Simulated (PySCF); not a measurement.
**Geometry relaxation of C3H10Si2**

- system: C3H10Si2, SMILES C[SiH]1C[SiH2]C1
- method: PBE0-D3(BJ)/def2-SVP geometry optimisation, gas phase (PySCF 2.14.0)

It belongs to a series of runs on one base structure; here: constitutional isomer.

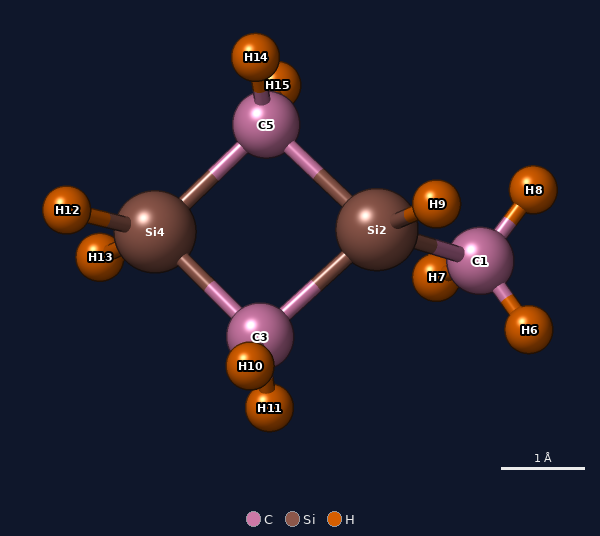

The input geometry (ball-and-stick view, seen at a tilt; atoms are numbered from 1 in the order of the input).

### Input file
```
{"job": {"xc": "PBE0", "basis": "def2-SVP", "d3": "d3bj", "grid": 1, "shake": 0.01, "kind": "geom"}, "charge": 0, "multiplicity": 1}
C      2.151020    -0.325120    -0.532550
Si     0.620030    -0.346550     0.614550
C     -0.946560    -1.170510    -0.167520
Si    -1.848120     0.496960    -0.202730
C     -0.371340     1.295820     0.648920
H      2.543920    -1.287390    -0.675240
H      1.871180     0.082650    -1.515590
H      2.930490     0.339700    -0.140540
H      1.008570    -0.860420     1.955710
H     -1.389270    -1.926220     0.482000
H     -0.779560    -1.634460    -1.120830
H     -3.113050     0.514740     0.591500
H     -2.175470     1.012580    -1.558120
H     -0.592030     1.670530     1.668820
H      0.074850     2.120320     0.117030
```

The first line tells a small driver script what to run in PySCF; the rest is the geometry in Å.

Launched with:
```bash
OMP_NUM_THREADS=1 python <driver script> task.json out
```

### Output
```
step   0  E = -698.68177054  max force = 0.036983
step   1  E = -698.68722690  max force = 0.007996
step   2  E = -698.68799457  max force = 0.002112
step   3  E = -698.68806967  max force = 0.001038
step   4  E = -698.68808429  max force = 0.000320
optimisation converged
```

### Trajectory as extended XYZ (Å, eV, eV/Å), 5 frames, from step=0 to step=4
```
15
Properties=species:S:1:pos:R:3:forces:R:3 step=0 energy=-19012.09936
C     2.1510   -0.3251   -0.5325   -1.3455   1.9017   0.4398
Si    0.6200   -0.3466    0.6146   -0.4196   0.2762  -0.9263
C    -0.9466   -1.1705   -0.1675    0.3971   0.1218   0.6431
Si   -1.8481    0.4970   -0.2027    0.1437  -0.4080   0.2999
C    -0.3713    1.2958    0.6489    0.0858   0.1313   0.9044
H     2.5439   -1.2874   -0.6752    0.7833  -1.8375  -0.2070
H     1.8712    0.0827   -1.5156   -0.0980  -0.0420  -0.0545
H     2.9305    0.3397   -0.1405    0.1280  -0.0065   0.1758
H     1.0086   -0.8604    1.9557   -0.0260  -0.0749   0.1524
H    -1.3893   -1.9262    0.4820   -0.2798  -0.2532   0.2204
H    -0.7796   -1.6345   -1.1208    0.1639  -0.4730  -0.9323
H    -3.1130    0.5147    0.5915   -0.0438   0.0252   0.0617
H    -2.1755    1.0126   -1.5581    0.0644   0.0632  -0.1863
H    -0.5920    1.6705    1.6688    0.0246  -0.0928  -0.1675
H     0.0748    2.1203    0.1170    0.4220   0.6684  -0.4237
15
Properties=species:S:1:pos:R:3:forces:R:3 step=1 energy=-19012.24784
C     1.9332   -0.2045   -0.8970    0.2881  -0.4112   0.0699
Si    0.6815   -0.3016    0.4948    0.0237  -0.1177   0.1739
C    -0.8913   -1.2533   -0.0281    0.1222   0.0502  -0.0208
Si   -1.7991    0.4116    0.1069   -0.2134   0.1518  -0.2334
C    -0.2751    1.3236    0.7882    0.0919  -0.1077  -0.2220
H     2.3616   -1.2144   -1.0910   -0.1553   0.3673   0.0332
H     1.4741    0.1572   -1.8282   -0.0600   0.0191  -0.0196
H     2.7649    0.4686   -0.6379    0.0130   0.0221  -0.0127
H     1.2788   -0.8387    1.7590    0.1240  -0.0150  -0.0379
H    -1.2452   -2.0290    0.6703    0.0583   0.0896   0.0397
H    -0.8218   -1.7121   -1.0292   -0.0995   0.1128   0.0451
H    -2.9726    0.4074    1.0315   -0.0471  -0.0085   0.0133
H    -2.2218    0.9439   -1.2312   -0.0387  -0.0213   0.0628
H    -0.3637    1.6285    1.8386   -0.0035  -0.0521   0.1324
H     0.0894    2.1944    0.2179   -0.1037  -0.0793  -0.0239
15
Properties=species:S:1:pos:R:3:forces:R:3 step=2 energy=-19012.26873
C     1.9513   -0.2079   -0.8880    0.1086  -0.1050   0.0349
Si    0.6918   -0.3115    0.4967   -0.1075  -0.0178   0.0528
C    -0.8944   -1.2401   -0.0262    0.0811   0.0042  -0.0210
Si   -1.8174    0.4185    0.1008    0.0016   0.0315  -0.0378
C    -0.2765    1.3090    0.7761    0.0438  -0.0154  -0.0181
H     2.3772   -1.2054   -1.0925   -0.0273   0.0698  -0.0086
H     1.4846    0.1600   -1.8147   -0.0172   0.0139   0.0034
H     2.7815    0.4675   -0.6277   -0.0140   0.0090  -0.0039
H     1.3079   -0.8513    1.7522    0.0430   0.0000  -0.0306
H    -1.2420   -2.0088    0.6803    0.0058   0.0029   0.0267
H    -0.8453   -1.6935   -1.0280   -0.0555  -0.0006  -0.0080
H    -2.9879    0.4117    1.0337   -0.0071   0.0004  -0.0130
H    -2.2556    0.9461   -1.2307   -0.0246  -0.0020   0.0177
H    -0.3601    1.6095    1.8320   -0.0048  -0.0065   0.0079
H     0.0776    2.1775    0.2004   -0.0260   0.0156  -0.0025
15
Properties=species:S:1:pos:R:3:forces:R:3 step=3 energy=-19012.27077
C     1.9590   -0.2095   -0.8830    0.0160  -0.0061   0.0125
Si    0.6914   -0.3159    0.4953   -0.0534   0.0045  -0.0056
C    -0.8969   -1.2392   -0.0273    0.0401  -0.0023  -0.0183
Si   -1.8200    0.4207    0.0988    0.0169  -0.0011   0.0127
C    -0.2750    1.3067    0.7716    0.0238  -0.0044   0.0037
H     2.3857   -1.2018   -1.0957    0.0054  -0.0139  -0.0116
H     1.4912    0.1651   -1.8070    0.0010   0.0100  -0.0002
H     2.7861    0.4675   -0.6179   -0.0091   0.0074   0.0045
H     1.3169   -0.8575    1.7447    0.0075  -0.0005  -0.0031
H    -1.2422   -2.0046    0.6846   -0.0033   0.0049   0.0101
H    -0.8622   -1.6938   -1.0293   -0.0215  -0.0130   0.0010
H    -2.9882    0.4141    1.0346   -0.0058   0.0017  -0.0057
H    -2.2692    0.9470   -1.2285   -0.0073   0.0019   0.0001
H    -0.3579    1.6058    1.8283   -0.0081   0.0022  -0.0058
H     0.0743    2.1769    0.1954   -0.0023   0.0089   0.0057
15
Properties=species:S:1:pos:R:3:forces:R:3 step=4 energy=-19012.27117
C     1.9623   -0.2096   -0.8815   -0.0115   0.0080  -0.0017
Si    0.6899   -0.3186    0.4928   -0.0056   0.0032  -0.0150
C    -0.8988   -1.2400   -0.0284    0.0137   0.0001  -0.0165
Si   -1.8200    0.4215    0.0985    0.0026  -0.0046   0.0155
C    -0.2731    1.3056    0.7697    0.0079  -0.0021   0.0046
H     2.3902   -1.2001   -1.0995    0.0058  -0.0130  -0.0048
H     1.4967    0.1710   -1.8044    0.0057   0.0048   0.0002
H     2.7868    0.4680   -0.6101   -0.0024   0.0022   0.0062
H     1.3176   -0.8617    1.7405   -0.0043  -0.0005   0.0034
H    -1.2438   -2.0021    0.6873   -0.0027   0.0062   0.0067
H    -0.8722   -1.6974   -1.0294   -0.0064  -0.0103   0.0050
H    -2.9874    0.4163    1.0355   -0.0019   0.0009  -0.0028
H    -2.2740    0.9476   -1.2273    0.0015   0.0018  -0.0024
H    -0.3568    1.6042    1.8265   -0.0053   0.0017  -0.0028
H     0.0754    2.1768    0.1945    0.0028   0.0017   0.0045
```

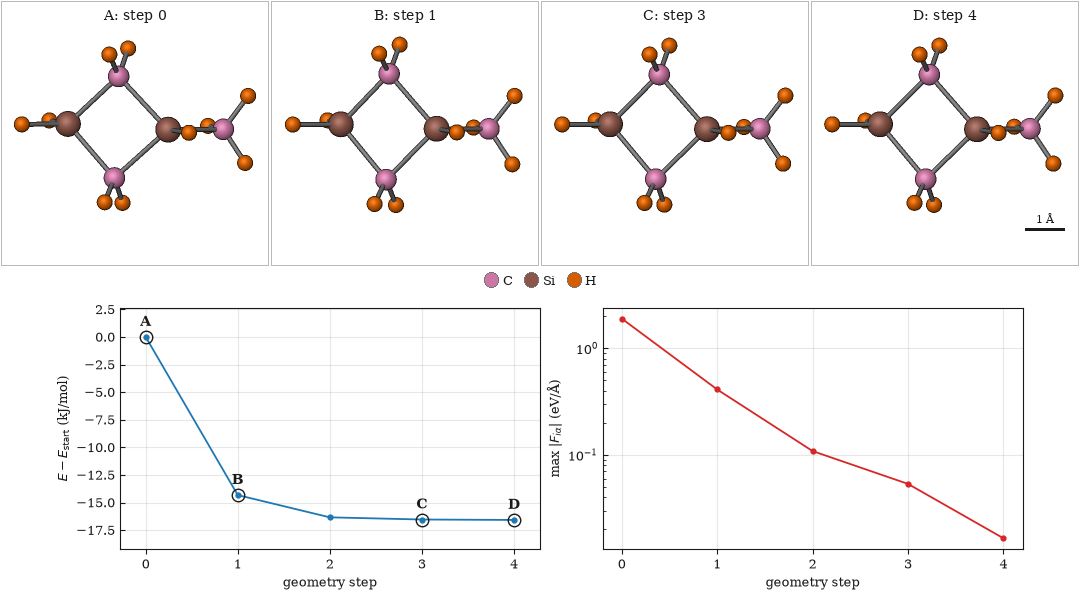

Frames of the relaxation (ball-and-stick view, seen at a tilt) above the curves, on which the letters mark them (steps are counted from 0).

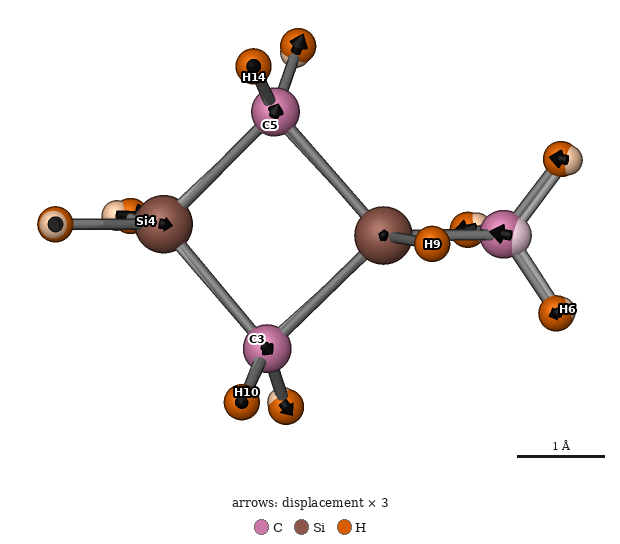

Start (faint) and end (solid) with the displacements as black arrows, magnified 3 times (ball-and-stick view, seen at a tilt). The two geometries are laid on each other by the best rigid fit. Over 4 geometry steps the energy falls by 16.6 kJ/mol. Largest force component: 1.9 eV/Å at the start, 0.017 eV/Å at the end. The largest move after the best rigid fit is that of H13, 0.16 Å. Largest moves by element: H 0.16 Å, C 0.09 Å, Si 0.06 Å. Among the contacts that change: C1–H6 1.049 → 1.101 Å, C1–Si2 1.913 → 1.876 Å, C3–H11 1.073 → 1.101 Å, Si2–C3 1.935 → 1.909 Å. Among the angles that change: C3–Si2–C5 87.3° → 91.7°, Si2–C5–Si4 91.9° → 87.9°, Si2–C3–Si4 91.0° → 87.9°. (Atoms are counted from 1 in the order of the input.)

### Key numbers

| quantity | value |
| --- | --- |
| outcome | converged |
| total energy | −698.688084 hartree |
| dipole moment | 0.73 D |
| point group | Cs |
| hardware | 1 CPU thread, shared host |
| wall time | 55 s |
| peak memory | 0.51 GiB |

Hardware: one thread of Arm Neoverse N1. The machine was shared with other jobs.
